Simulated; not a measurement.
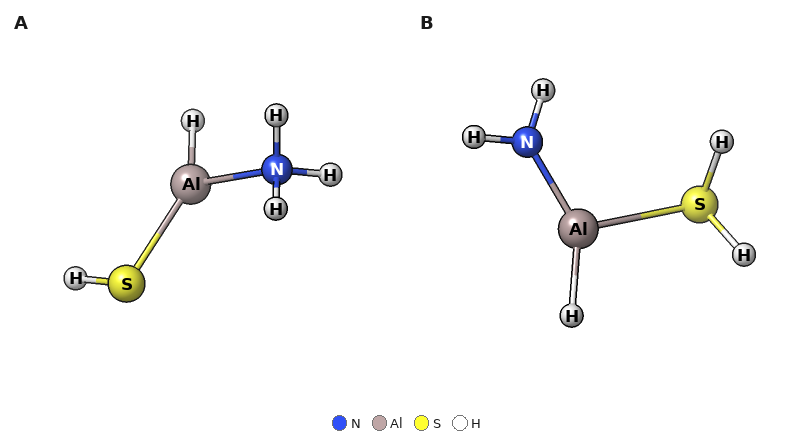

2 stationary structures of one formula. Charge +1, singlet. Geometries: PBE0-D4/def2-TZVP. Electronic energies: B3LYP-D4/def2-TZVPP, without zero-point energy. No frequency run is at hand to confirm each as a minimum. Each is one conformer, not always the lowest.

### Which structure is the most stable?

A is lowest; B lies 23.7 kcal/mol above it (C1).

Give E(B) − E(A) in kcal/mol at these levels too: r2SCAN-D4/def2-TZVPP; PBE0-D4/def2-TZVP; B3LYP-D4/def2-TZVPP; PBE0-D4/def2-TZVPP; ωB97M-V/def2-TZVPP; PBE-D4/def2-TZVPP; RHF-CCSD(T) (frozen core)/def2-TZVPP.

| level | E(B) − E(A) (kcal/mol) |
| --- | --- |
| r2SCAN-D4/def2-TZVPP | +24.9 |
| PBE0-D4/def2-TZVP | +25.4 |
| B3LYP-D4/def2-TZVPP | +23.7 |
| PBE0-D4/def2-TZVPP | +25.4 |
| ωB97M-V/def2-TZVPP | +24.5 |
| PBE-D4/def2-TZVPP | +24.2 |
| RHF-CCSD(T) (frozen core)/def2-TZVPP | +24.8 |

Run times: 14 timed runs behind this (inputs of 8 atoms) needed 1.8 to 99 s of wall time each (median 4 s), on 2 threads of Arm Neoverse V1. The hosts were shared with other jobs. The program was a development build.
